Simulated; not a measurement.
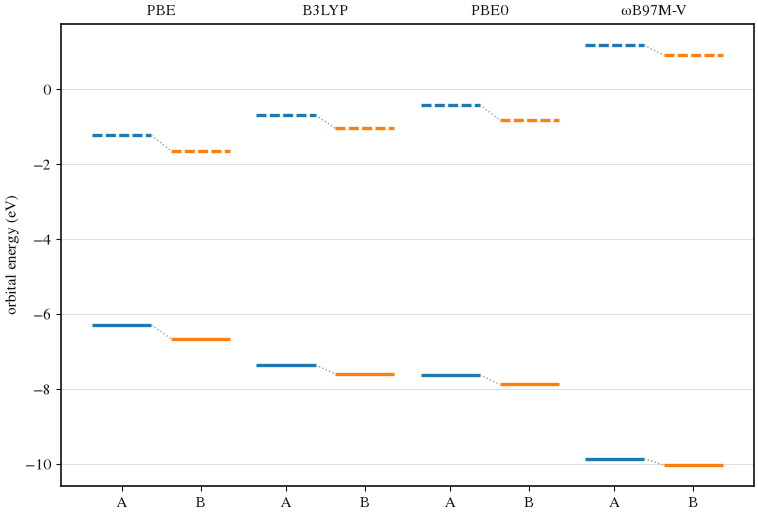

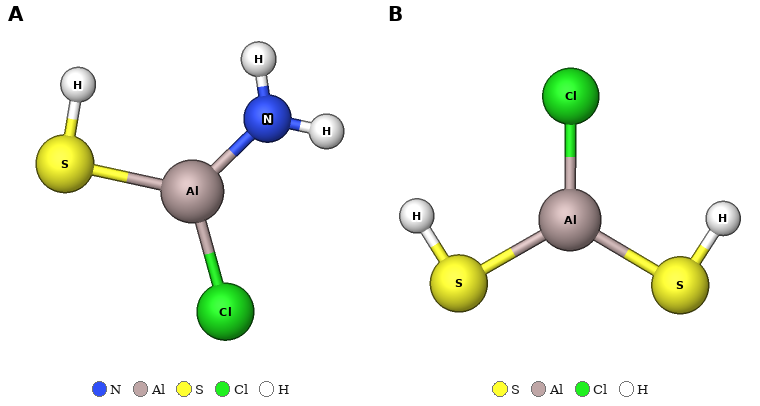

One change: A, AlNH₃SCl (SMILES [NH2][Al]([SH])[Cl]), becomes B, AlH₂S₂Cl (SMILES [SH][Al]([SH])[Cl]). NH₂ on Al is replaced by SH. HOMO (solid) and LUMO (dashed) computed in def2-TZVPP at PBE0-D4/def2-TZVP geometries, both minima by their frequencies, gas phase. Empty levels above zero depend strongly on the basis.

What does the change do to HOMO and LUMO?

Answer. PBE: the HOMO falls by 0.37 eV, the LUMO falls by 0.41 eV, and the separation goes from 5.06 to 5.01 eV. B3LYP: the HOMO falls by 0.24 eV, the LUMO falls by 0.36 eV, and the separation goes from 6.66 to 6.55 eV. PBE0: the HOMO falls by 0.25 eV, the LUMO falls by 0.40 eV, and the separation goes from 7.21 to 7.06 eV. ωB97M-V: the HOMO falls by 0.17 eV, the LUMO falls by 0.27 eV, and the separation goes from 11.03 to 10.93 eV.

Do the functionals agree on the effect?

Answer. They agree on the direction for both levels; the HOMO shift lies between −0.37 and −0.17 eV and the LUMO shift between −0.41 and −0.27 eV, while the separations themselves differ by up to 6.0 eV between functionals.
